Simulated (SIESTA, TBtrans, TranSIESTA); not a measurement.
# Transport through Pt chain with one H atom in line (relaxed at zero bias, lead layers held), part 3 of 5

Aim: the current through Pt chain with one H atom in line (relaxed at zero bias, lead layers held) as the bias grows, with the potential solved under bias. The current runs along the third cell vector; the first and last atoms are layers of the leads.

SIESTA 5.4.2, TranSIESTA 5.4.2 and TBtrans 5.4.2; PBE, numerical atomic orbitals (SZP), PseudoDojo norm-conserving files converted to PSML; Green functions with half-infinite leads (the session's first sound run).

So far, transmission at the Fermi level: step 5 (T(E) at 0 V, case first run) 1.64. Also open channels of the lead: step 5 4.00.

## Step 6: Self-consistent junction under bias, case first run, bias 0.1 V

This step: PBE, numerical atomic orbitals (SZP), PseudoDojo norm-conserving files converted to PSML; open system by non-equilibrium Green functions (TranSIESTA 5.4.2).

The lower lead's level is set to +0.05 eV and the upper one's to -0.05 eV. The run starts from the density of the voltage before, since a large jump in bias often fails to converge.

DEV.fdf reads:

```
SystemLabel DEV
NumberOfAtoms 13
NumberOfSpecies 2
%block ChemicalSpeciesLabel
  1 78 Pt
  2 1 H
%endblock ChemicalSpeciesLabel
LatticeConstant 1.0 Ang
%block LatticeVectors
  9.000000 0.000000 0.000000
  0.000000 9.000000 0.000000
  0.000000 0.000000 29.305600
%endblock LatticeVectors
AtomicCoordinatesFormat Ang
%block AtomicCoordinatesAndAtomicSpecies
  4.500000 4.500000 1.200000 1
  4.500000 4.500000 3.600000 1
  4.500000 4.500000 6.000000 1
  4.500000 4.500000 8.400000 1
  4.500000 4.500000 10.718993 1
  4.500000 4.500000 13.060435 1
  4.500000 4.500000 14.652799 2
  4.500000 4.500000 16.245163 1
  4.500000 4.500000 18.586605 1
  4.500000 4.500000 20.905600 1
  4.500000 4.500000 23.305600 1
  4.500000 4.500000 25.705600 1
  4.500000 4.500000 28.105600 1
%endblock AtomicCoordinatesAndAtomicSpecies
XC.Functional GGA
XC.Authors PBE
PAO.BasisSize SZP
PAO.EnergyShift 0.01 Ry
PAO.SplitNorm 0.15
Mesh.Cutoff 300 Ry
ElectronicTemperature 300 K
Spin non-polarized
MaxSCFIterations 120
SCF.MustConverge true
SCF.DM.Tolerance 0.002
SCF.H.Tolerance 0.03 eV
TS.SCF.DM.Tolerance 0.0001
TS.SCF.H.Tolerance 3.675e-04 Ry
SCF.Mixer.Method Pulay
SCF.Mixer.Weight 0.1
SCF.Mixer.History 4
WriteMullikenPop 1
%block kgrid.MonkhorstPack
  1 0 0 0.0
  0 1 0 0.0
  0 0 6 0.0
%endblock kgrid.MonkhorstPack
%block TS.Elecs
  Left
  Right
%endblock TS.Elecs
%block TS.Elec.Left
  HS ELEC.TSHS
  DM-init bulk
  chemical-potential Left
  semi-inf-direction -A3
  electrode-position 1
  bulk true
  Eta 0.0001 eV
  Out-of-core true
  tbt.Out-of-core false
%endblock TS.Elec.Left
%block TS.Elec.Right
  HS ELEC.TSHS
  DM-init bulk
  chemical-potential Right
  semi-inf-direction +A3
  electrode-position end -1
  bulk true
  Eta 0.0001 eV
  Out-of-core true
  tbt.Out-of-core false
%endblock TS.Elec.Right
%block TS.ChemPots
  Left
  Right
%endblock TS.ChemPots
%block TS.ChemPot.Left
  mu V/2
  contour.eq
    begin
      C-Left
      T-Left
    end
%endblock TS.ChemPot.Left
%block TS.Contour.C-Left
  part circle
  from -120.0 eV + V/2 to -10 kT + V/2
  points 40
  method g-legendre
%endblock TS.Contour.C-Left
%block TS.Contour.T-Left
  part tail
  from prev to inf
  points 10
  method g-fermi
%endblock TS.Contour.T-Left
%block TS.ChemPot.Right
  mu -V/2
  contour.eq
    begin
      C-Right
      T-Right
    end
%endblock TS.ChemPot.Right
%block TS.Contour.C-Right
  part circle
  from -120.0 eV - V/2 to -10 kT - V/2
  points 40
  method g-legendre
%endblock TS.Contour.C-Right
%block TS.Contour.T-Right
  part tail
  from prev to inf
  points 10
  method g-fermi
%endblock TS.Contour.T-Right
TS.Elecs.Neglect.Principal true
TS.Contours.Eq.Pole 2.5 eV
%block TS.Contours.nEq
  neq
%endblock TS.Contours.nEq
%block TS.Contour.nEq.neq
  part line
  from -|V|/2 - 5 kT to |V|/2 + 5 kT
  delta 0.02 eV
  method mid-rule
%endblock TS.Contour.nEq.neq
SaveElectrostaticPotential true
DM.UseSaveDM true
SolutionMethod transiesta
TS.Voltage 0.1 eV
TS.SCF.dQ.Converge false
TS.Contours.nEq.Eta 0.005 eV
```

Command:

```sh
$ OMP_NUM_THREADS=1 mpirun -n 4 siesta DEV.fdf > main.scf0.1.out
```

What it wrote:

```text
[set-up: chosen lines alone; mixer, timer, moment and ruler lines and repeats of a warning are left out throughout]
                           *  WELCOME TO SIESTA  *
reinit: Reading from file DEV.fdf
reinit: System Label: DEV
Semicore shell(s) with  8 electrons included in the valence for Pt
# WARNING: This information might be incomplete!
siesta: System type = chain
initatomlists: Number of atoms, orbitals, and projectors:     13   160   389
redata: Spin configuration                          = none
redata: Mesh Cutoff                                 =   300.0000 Ry
redata: Max. number of SCF Iter                     =      120
Total number of electrons:   217.000000
siesta: k-grid: Number of k-points = 4
ts: Voltage                                         =    0.1000 Volts
ts: Electronic temperature                          =  300.000000 K
ts: Solution method                                 =    BTD
ts:           >> Electrodes <<
ts: >> Left
ts:   Semi-infinite direction for electrode         = negative wrt. E3
ts:   Chemical shift                                =    0.050000 eV
ts:   Electronic temperature                        =  300.000000 K
ts:   Bulk H, S in electrode region                 =    T
ts: >> Right
ts:   Semi-infinite direction for electrode         = positive wrt. E3
ts:   Chemical shift                                =   -0.050000 eV
ts:   Electronic temperature                        =  300.000000 K
ts:   Bulk H, S in electrode region                 =    T
ts:            >> Residual contour <<
ts:    Number of poles                              =   16
ts:    Number of poles                              =   16
ts:          >> Equilibrium contour <<
ts:         >> non-Equilibrium contour <<
 Left principal cell is perfect!
 Right principal cell is perfect!
Attempting to read DM, EDM from TSDE file... Succeeded...
                     *  WELCOME TO TRANSIESTA  *
InitMesh: MESH = 96 x 96 x 320 = 2949120
InitMesh: Mesh cutoff (required, used) =   300.000   314.456 Ry
[...]
transiesta: Charge distribution, target =    217.00000
Total charge                  [Q]  :    217.02639
Device                        [D]  :     72.20474
Left                          [E1] :    71.26786
Left                 / device [C1] :     0.77689
Right                         [E2] :    71.26786
Right                / device [C2] :     0.77689
Other                         [O]  :      0.73214
Excess charge                [dQ]  :  2.63907E-02
ts-q:         D        E1        C1        E2        C2         dQ
ts-q:    72.226    71.268     0.773    71.268     0.779  0.457E-01
[...]
iscf     Eharris(eV)        E_KS(eV)     FreeEng(eV)     dDmax    Ef(eV) dHmax(eV)
ts-scf:    1   -52503.937826   -52504.053972   -52504.053972  0.028954 -4.609523  1.235330
ts-q:    72.102    71.268     0.785    71.268     0.771 -0.750E-01
ts-scf:    2   -52501.306707   -52503.137442   -52503.137442  0.075761 -4.609523  3.265056
ts-q:    72.293    71.268     0.776    71.268     0.775  0.112E+00
ts-scf:    3   -52505.327459   -52504.471694   -52504.471694  0.057264 -4.609523  0.912384
ts-q:    72.207    71.268     0.777    71.268     0.777  0.282E-01
ts-scf:    4   -52503.658050   -52504.075789   -52504.075789  0.011392 -4.609523  0.032501
ts-q:    72.205    71.268     0.777    71.268     0.777  0.262E-01
ts-scf:    5   -52504.060901   -52504.068411   -52504.068411  0.000800 -4.609523  0.014743
ts-q:    72.205    71.268     0.777    71.268     0.777  0.267E-01
ts-scf:    6   -52504.072169   -52504.070280   -52504.070280  0.000118 -4.609523  0.010961
ts-q:    72.205    71.268     0.777    71.268     0.777  0.262E-01
ts-scf:    7   -52504.065157   -52504.067722   -52504.067722  0.000408 -4.609523  0.016204
ts-q:    72.205    71.268     0.776    71.268     0.777  0.265E-01
ts-scf:    8   -52504.070637   -52504.069187   -52504.069187  0.000245 -4.609523  0.002762
ts-q:    72.205    71.268     0.776    71.268     0.777  0.267E-01
ts-scf:    9   -52504.071178   -52504.070178   -52504.070178  0.000061 -4.609523  0.002654
SCF Convergence by DM+H criterion
max |DM_out - DM_in|         :     0.0000608029
max |H_out - H_in|      (eV) :     0.0026537049
     Q(TS) - Q(dev)          :     0.0267112974
SCF cycle converged after 9 iterations
[...]
siesta: E_KS(eV) =           -42598.4692
[...]
Max    5.703780    constrained
[...]
Max    5.703780    constrained
[...]
transiesta: Charge distribution, target =    217.00000
Total charge                  [Q]  :    217.02671
Device                        [D]  :     72.20534
Left                          [E1] :    71.26786
Left                 / device [C1] :     0.77645
Right                         [E2] :    71.26786
Right                / device [C2] :     0.77706
Other                         [O]  :      0.73214
Excess charge                [dQ]  :  2.67113E-02
[...]
siesta: Final energy (eV):
siesta:  Band Struct. =   -7241.148017
siesta:       Kinetic =   12267.209341
siesta:       Hartree =   31170.154367
siesta:         Edftu =       0.000000
siesta:       Eso     =       0.000000
siesta:    Ext. field =       0.000000
siesta:         Exch. =   -7305.197797
siesta:         Corr. =    -455.501740
siesta:     Bulk bias =       0.000000
siesta:   Exch.-corr. =   -7760.699536
siesta:  Ion-electron =  -76288.952212
siesta:       Ion-ion =   -1986.181209
siesta:       Ekinion =       0.000000
siesta: D3 dispersion =       0.000000
siesta:         Total =  -42598.469250
ts:         E-dN  =       0.797346
ts:     Band Stru =   -2425.998500
ts:       Kinetic =    4104.464960
ts:      Ion-elec =  -78031.808759
ts:         Total =  -52504.070178
siesta:         Fermi =      -4.609523
siesta: Atomic forces (eV/Ang):
siesta:      1    0.000000    0.000000   -0.028450
siesta:      2   -0.000000    0.000000    0.002959
siesta:      3   -0.000000    0.000000    0.382391
siesta:      4   -0.000000   -0.000000    3.999511
siesta:      5   -0.000000    0.000000   -5.703780
siesta:      6    0.000000    0.000000   -0.794067
siesta:      7   -0.000000   -0.000000   -0.020771
siesta:      8   -0.000000    0.000000    0.845613
siesta:      9    0.000000   -0.000000    5.535858
siesta:     10    0.000000   -0.000000   -3.835334
siesta:     11   -0.000000   -0.000000   -0.362938
siesta:     12    0.000000    0.000000    0.003199
siesta:     13   -0.000000   -0.000000   -0.054535
siesta: ----------------------------------------
siesta:    Tot   -0.000000    0.000000   -0.030343
[...]
WARNING: BASIS_ENTHALPY and BASIS_HARRIS_ENTHALPY files are deprecated. They will be removed in future releases.
[...]
Mulliken Atomic Populations:
Atom #   charge [q] valence [e]  Species
     1     0.000000   18.000000  Pt
     2    -0.000000   18.000000  Pt
     3    -0.002479   18.002479  Pt
     4    -0.019677   18.019677  Pt
     5     0.017036   17.982964  Pt
     6     0.262974   17.737026  Pt
     7    -0.550336    1.550336  H
     8     0.269066   17.730934  Pt
     9     0.019167   17.980833  Pt
    10    -0.020067   18.020067  Pt
    11    -0.002396   18.002396  Pt
    12     0.000000   18.000000  Pt
    13    -0.000000   18.000000  Pt
--------------------
 Total    -0.026711
[...]
dhscf: Vacuum level (max, mean) =    0.201318    0.117139 eV
[...]
Job completed
Job completed
```

Wall time 13 s (4 MPI ranks of Arm Neoverse N1, shared host); peak memory 0.98 GiB.

Numbers from this step:

```
excess charge of the open region : 0.0267 e
```

The potential energy less that at 0 V, bias 0.1 V oscillates, so the rows of the table below give means over windows of 2 Å about each position, cut where the curve ends. Its maxima inside the range that stand out by 2 % of the span (Å: eV): 10.3: 0.0403, 12.9: 0.0459, 17.7: -0.0266, 21.0: -0.0335. Its minima: 8.2: 0.0334, 11.7: 0.0277, 16.5: -0.0417, 19.1: -0.0390.

Electrostatic, mean over the points within 1.5 Å of the atoms' projections. The potential energy less that at 0 V, bias 0.1 V by z; means over each step:

| z (Å) | potential energy less that at 0 V, bias 0.1 V (eV) |
| --- | --- |
| 0 | 0.0489 |
| 2 | 0.0454 |
| 4 | 0.0410 |
| 6 | 0.0368 |
| 8 | 0.0343 |
| 10 | 0.0372 |
| 12 | 0.0337 |
| 14 | 0.0187 |
| 16 | -0.0317 |
| 18 | -0.0301 |
| 20 | -0.0363 |
| 22 | -0.0347 |
| 24 | -0.0383 |
| 26 | -0.0428 |
| 28 | -0.0473 |

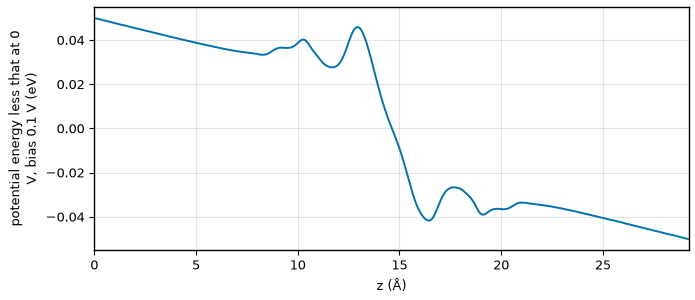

Potential energy less that at 0 V, bias 0.1 V against z.

The open region is not held to a fixed charge; it ends 0.027 electron over neutrality, which is small.

## Step 7: Transmission and current under bias, case first run, bias 0.1 V

This step: PBE, numerical atomic orbitals (SZP), PseudoDojo norm-conserving files converted to PSML; open system by non-equilibrium Green functions (TBtrans 5.4.2).

The transmission is formed anew from the Hamiltonian under bias, and the current is its integral weighted by the difference of the leads' Fermi functions.

TBT.fdf reads:

```
TS.Voltage 0.1 eV
%block TBT.k
  1 0 0 0.0
  0 1 0 0.0
  0 0 1 0.0
%endblock TBT.k
%block TBT.Contour.line
  from -2.0125 eV to 2.0125 eV
  delta 0.025 eV
  method mid-rule
%endblock TBT.Contour.line
TBT.T.Bulk true
TBT.DOS.Gf true
TBT.T.Eig 3
TBT.Elecs.Eta 0.0001 eV
TBT.DOS.A true
TBT.Current.Orb true
%include DEV.fdf
```

Command:

```sh
$ OMP_NUM_THREADS=1 mpirun -n 4 tbtrans TBT.fdf > main.tbt0.1.out
```

What it wrote:

```text
[set-up: chosen lines alone; mixer, timer, moment and ruler lines and repeats of a warning are left out throughout]
                           *  WELCOME TO TBtrans  *
reinit: Reading from file TBT.fdf
reinit: System Label: DEV
tbt: Number of transport k-points = 1
tbt: Electronic temperature (reference)             =  300.0000 K
tbt: Voltage                                        =    0.1000 Volts
tbt:           >> Electrodes <<
tbt: >> Left
tbt:   Chemical shift                               =    0.050000 eV
tbt:   Electronic temperature                       =  300.000000 K
tbt:   Electrode self-energy imaginary Eta          =  0.1000E-03 eV
tbt: >> Right
tbt:   Chemical shift                               =   -0.050000 eV
tbt:   Electronic temperature                       =  300.000000 K
tbt:   Electrode self-energy imaginary Eta          =  0.1000E-03 eV
ts:              >> TBtrans contour <<
 Left principal cell is perfect!
 Right principal cell is perfect!
Region (5): [A]-device
  [ 5 -- 9 ]
  [ 1 -- 4 ]
  [ 5 -- 6 ]
  [ 10 -- 13 ]
  [ 8 -- 9 ]
Region (3): [TRI] device region
tbt: [memory] sum of electrode and sparse: 488.094 kB
tbt: Estimated file size of DEV.TBT.nc: 1.741 MB
[...]
Currents (ensure entire Fermi function window):
Left -> Right, V [V] / I [A]: 0.100000     V / 0.637246E-05 A
Left -> Right, V [V] / P [W]: 0.100000     V / -.318325E-06 W
```

Wall time 1.9 s (4 MPI ranks); peak memory 0.19 GiB.

Numbers from this step:

| Quantity | Value |
| --- | --- |
| transmission at the Fermi level | 1.642 |
| current | 1.27e-5 A, both spins |

One spin; bias 0.1 V. Table of transmission by energy, zero at the mean Fermi level:

| energy (eV) | transmission |
| --- | --- |
| -2.000 | 1.09 |
| -1.800 | 1.21 |
| -1.600 | 1.32 |
| -1.500 | 1.59 |
| -1.400 | 1.65 |
| -1.200 | 1.62 |
| -1.000 | 1.65 |
| -0.800 | 1.69 |
| -0.600 | 1.74 |
| -0.400 | 1.76 |
| -0.300 | 1.79 |
| -0.200 | 1.67 |
| 0.000 | 1.64 |
| 0.200 | 1.70 |
| 0.350 | 2.04 |
| 0.400 | 1.70 |
| 0.450 | 1.85 |
| 0.600 | 1.65 |
| 0.800 | 0.548 |
| 1.000 | 0.542 |
| 1.200 | 0.551 |
| 1.400 | 0.566 |
| 1.600 | 0.584 |
| 1.800 | 0.602 |
| 2.000 | 0.620 |

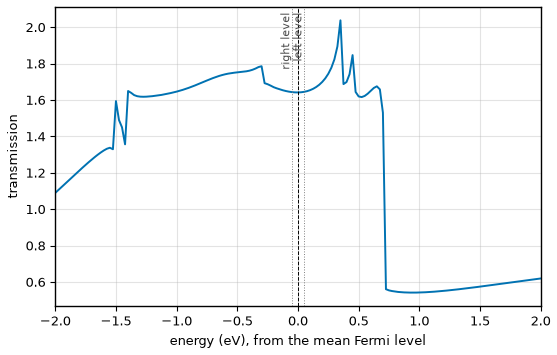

Transmission against energy.

The current is 12.7 μA for both spins, so I/V is 1.64 G0. TBtrans prints one spin, half of that. By hand: Landauer's sum over the window from -0.05 to 0.05 eV: T at five even points is 1.64, 1.64, 1.64, 1.64, 1.65, Simpson's rule gives a mean of 1.64, and I ≈ 77.48 µS × 1.64 × 0.1 V = 12.7 μA, with sharp Fermi edges.

## Step 8: Self-consistent junction under bias, case first run, bias 0.2 V

This step: PBE, numerical atomic orbitals (SZP), PseudoDojo norm-conserving files converted to PSML; open system by non-equilibrium Green functions (TranSIESTA 5.4.2).

The bias moves on to 0.2 V from the last converged density.

Changes to DEV.fdf since step 6:

```diff
@@ -136,3 +136,3 @@
 SolutionMethod transiesta
-TS.Voltage 0.1 eV
+TS.Voltage 0.2 eV
 TS.SCF.dQ.Converge false
```

Command:

```sh
$ OMP_NUM_THREADS=1 mpirun -n 4 siesta DEV.fdf > main.scf0.2.out
```

What it wrote:

```text
[...]
initatomlists: Number of atoms, orbitals, and projectors:     13   160   389
siesta: k-grid: Number of k-points = 4
ts: Voltage                                         =    0.2000 Volts
Attempting to read DM, EDM from TSDE file... Succeeded...
InitMesh: MESH = 96 x 96 x 320 = 2949120
[...]
iscf     Eharris(eV)        E_KS(eV)     FreeEng(eV)     dDmax    Ef(eV) dHmax(eV)
[...]
ts-scf:    6   -52504.057480   -52504.054337   -52504.054337  0.000137 -4.609523  0.011863
ts-q:    72.206    71.268     0.776    71.268     0.777  0.264E-01
[...]
ts-q:    72.206    71.268     0.776    71.268     0.777  0.266E-01
ts-scf:    9   -52504.060114   -52504.058181   -52504.058181  0.000077 -4.609523  0.002425
[...]
SCF Convergence by DM+H criterion
max |DM_out - DM_in|         :     0.0000774595
max |H_out - H_in|      (eV) :     0.0024251347
     Q(TS) - Q(dev)          :     0.0266129056
SCF cycle converged after 9 iterations
Total charge                  [Q]  :    217.02661
Excess charge                [dQ]  :  2.66129E-02
siesta:         Total =  -42598.457253
siesta:         Fermi =      -4.609523
dhscf: Vacuum level (max, mean) =    0.234722    0.117032 eV
Job completed
```

Elapsed: 13 s, on 4 MPI ranks; peak memory 0.98 GiB.

The potential energy less that at 0 V, bias 0.2 V oscillates, so the rows of the table below give means over windows of 2.5 Å about each position, cut where the curve ends. Its maxima inside the range that stand out by 2 % of the span (Å: eV): 10.3: 0.0815, 12.9: 0.0907, 17.8: -0.0546, 21.1: -0.0695. Its minima: 8.2: 0.0678, 11.7: 0.0564, 16.4: -0.0871, 19.1: -0.0795.

Electrostatic, mean over the points within 1.5 Å of the atoms' projections. The potential energy less that at 0 V, bias 0.2 V by z; means over each step:

| z (Å) | potential energy less that at 0 V, bias 0.2 V (eV) |
| --- | --- |
| 0.0 | 0.0972 |
| 2.5 | 0.0889 |
| 5.0 | 0.0782 |
| 7.5 | 0.0699 |
| 10.0 | 0.0738 |
| 12.5 | 0.0705 |
| 15.0 | -0.0216 |
| 17.5 | -0.0660 |
| 20.0 | -0.0743 |
| 22.5 | -0.0727 |
| 25.0 | -0.0818 |
| 27.5 | -0.0926 |

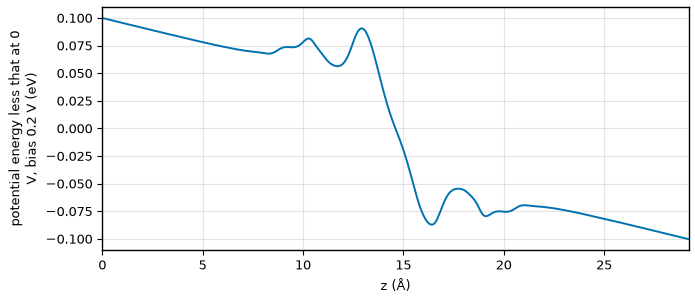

Potential energy less that at 0 V, bias 0.2 V against z.

The open region is not held to a fixed charge; it ends 0.027 electron over neutrality, which is small.

## Step 9: Transmission and current under bias, case first run, bias 0.2 V

This step: PBE, numerical atomic orbitals (SZP), PseudoDojo norm-conserving files converted to PSML; open system by non-equilibrium Green functions (TBtrans 5.4.2).

Changes to TBT.fdf since step 7:

```diff
@@ -1,2 +1,2 @@
-TS.Voltage 0.1 eV
+TS.Voltage 0.2 eV
 %block TBT.k
```

Command:

```sh
$ OMP_NUM_THREADS=1 mpirun -n 4 tbtrans TBT.fdf > main.tbt0.2.out
```

What it wrote:

```text
[set-up: chosen lines alone; mixer, timer, moment and ruler lines and repeats of a warning are left out throughout]
                           *  WELCOME TO TBtrans  *
reinit: Reading from file TBT.fdf
reinit: System Label: DEV
tbt: Number of transport k-points = 1
tbt: Electronic temperature (reference)             =  300.0000 K
tbt: Voltage                                        =    0.2000 Volts
tbt:           >> Electrodes <<
tbt: >> Left
tbt:   Chemical shift                               =    0.100000 eV
tbt:   Electronic temperature                       =  300.000000 K
[...]
tbt:   Chemical shift                               =   -0.100000 eV
tbt:   Electronic temperature                       =  300.000000 K
tbt:   Electrode self-energy imaginary Eta          =  0.1000E-03 eV
ts:              >> TBtrans contour <<
 Left principal cell is perfect!
 Right principal cell is perfect!
Region (5): [A]-device
  [ 5 -- 9 ]
  [ 1 -- 4 ]
  [ 5 -- 6 ]
  [ 10 -- 13 ]
  [ 8 -- 9 ]
Region (3): [TRI] device region
tbt: [memory] sum of electrode and sparse: 488.094 kB
tbt: Estimated file size of DEV.TBT.nc: 1.741 MB
[...]
Currents (ensure entire Fermi function window):
Left -> Right, V [V] / I [A]: 0.200000     V / 0.128200E-04 A
Left -> Right, V [V] / P [W]: 0.200000     V / -.127908E-05 W
```

Wall time 1.9 s (4 MPI ranks); peak memory 0.19 GiB.

One spin; bias 0.2 V. The transmission by energy, zero at the mean Fermi level:

| energy (eV) | transmission |
| --- | --- |
| -2.000 | 1.09 |
| -1.800 | 1.21 |
| -1.600 | 1.31 |
| -1.525 | 1.51 |
| -1.400 | 1.43 |
| -1.200 | 1.62 |
| -1.000 | 1.65 |
| -0.800 | 1.69 |
| -0.600 | 1.74 |
| -0.400 | 1.76 |
| -0.200 | 1.67 |
| 0.000 | 1.65 |
| 0.200 | 1.72 |
| 0.300 | 1.99 |
| 0.400 | 1.66 |
| 0.500 | 1.88 |
| 0.600 | 1.65 |
| 0.800 | 0.550 |
| 1.000 | 0.543 |
| 1.200 | 0.552 |
| 1.400 | 0.567 |
| 1.600 | 0.584 |
| 1.800 | 0.602 |
| 2.000 | 0.620 |

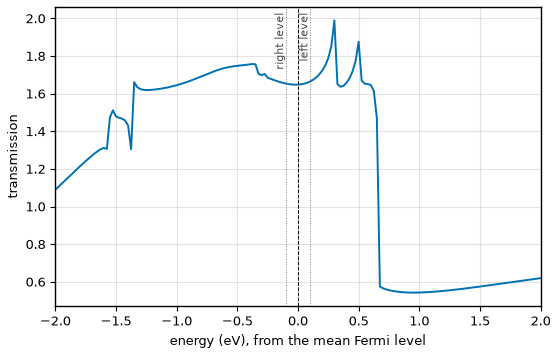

Transmission, plotted against energy.

The current is 25.6 μA for both spins, so I/V is 1.65 G0. TBtrans prints one spin, half of that.

(Part 3 of 5 ends here.)

[Logs are printed without paths, hosts, clocks, repeated set-up lines and the standing remarks that a program may print on its own settings, such as how far it seeks lower states.]

[Hosts, paths, dates, database ids (printed as entryN), source tags and the programs' standing remarks are cut or masked in the printed files.]

[The hand estimate by Mott's formula is printed only where it lies within 25 % of the full integral.]
